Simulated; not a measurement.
## Single-point calculation of GdP

The run: single-point calculation of GdP (Fm-3m, 2 atoms in the cell). Method and program: DFT, PBE, plane waves, PAW.

The structure was built on a prototype by a generator; it need not be a known phase.

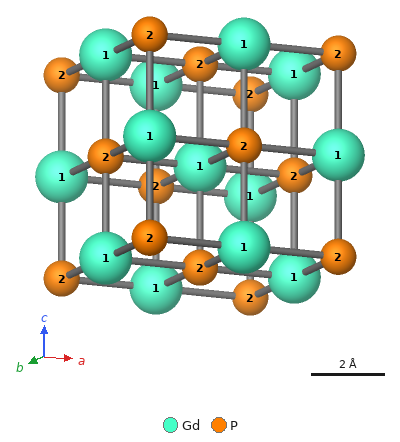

Figure 1. The input geometry (ball-and-stick view of the cell 4 times as large as that of the calculation, set on its symmetry axes, seen at an oblique angle; atoms are numbered from 1 in the order of the input). An atom can appear more than once, as a periodic image. Near neighbours in the periodic cell (some may lie outside the picture): Gd has 6 P at 2.87 Å; P has 6 Gd at 2.87 Å.

**The input**
```yaml
crystal:
  lattice:
    - [0.0, 2.8662686934, 2.8662686934]
    - [2.8662686934, 0.0, 2.8662686934]
    - [2.8662686934, 2.8662686934, 0.0]
  atoms:
    - { symbol: Gd, position: [0.5, 0.5, 0.5], spin: 7.0 }
    - { symbol: P, position: [0.0, 0.0, 0.0] }
basis:
  ecutwfc: 420
  ecutrho_ratio: 4
kpoints:
  mp_grid: { grid: [10, 10, 10] }
hamiltonian:
  xc: pbe
scf:
  occupations: { method: gaussian, width: 0.05 }
  max_iter: 50
output:
  forces: true
  stress: true
magnetization:
  spin_polarized: "yes please"
```

Launched with:
```bash
dft run input.yaml --threads 2 --pin off --max-ram 2662MiB --backend cpu --events-out ev --progress --plain --runs-dir out
```

**Log**
```
Error: YAML parse error: error: line 23 column 19: invalid boolean (strict mode expects true/false)
  --> <input>:23:19
   |
21 |   stress: true
22 | magnetization:
23 |   spin_polarized: "yes please"
   |                   ^ invalid boolean (strict mode expects true/false)
```

**Outcome**

```tsv
quantity	value
outcome	refused by the program
space group (tolerance 0.01 Å)	Fm-3m (225)
hardware	2 threads of Intel Xeon (Sapphire Rapids), 32 GiB of memory available, shared host
```

The input was spoiled on purpose: a value of the wrong type (`magnetization.spin_polarized`). The program refused the input: “YAML parse error: error: line 23 column 19: invalid boolean (strict mode expects true/false) --> <input>:23:19 | 21 | stress: true 22 | magnetization: 23 | spin_polarized: "yes please" | ^ invalid boolean (strict mode expects true/false)”

Cost: the run behind this (2 atoms in its input) lasted 0.02 s of wall time on 2 threads of Intel Xeon Platinum 8488C (Sapphire Rapids). The machine was shared, and the program was a development build.
